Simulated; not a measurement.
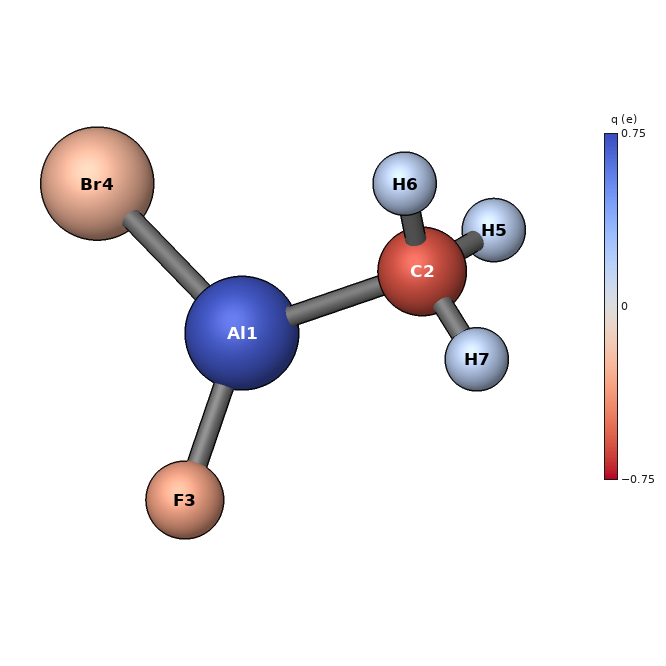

Atoms are coloured by their Mulliken charges. The computed structure is the end point of a PBE0-D4/def2-TZVP optimisation. Method: RKS PBE0-D4/def2-TZVP.

Which atom carries the highest charge (most positive or least negative)?

Answer. Al1 (0.70 e).

And the lowest?

Answer. C2 (−0.60 e).

Give the Mulliken charges atom by atom.

| atom | value (e) |
| --- | --- |
| Al1 | 0.70 |
| C2 | −0.60 |
| F3 | −0.33 |
| Br4 | −0.25 |
| H5 | 0.16 |
| H6 | 0.16 |
| H7 | 0.16 |

Mulliken values depend strongly on the basis set and can even reverse the polarity of a bond.

Cost: the PBE0-D4/def2-TZVP vibrational analysis behind this (7 atoms in its input) took 69 s of wall time on 4 threads of Arm Neoverse V2. The host was shared, so the time is rough. The program was a development build.
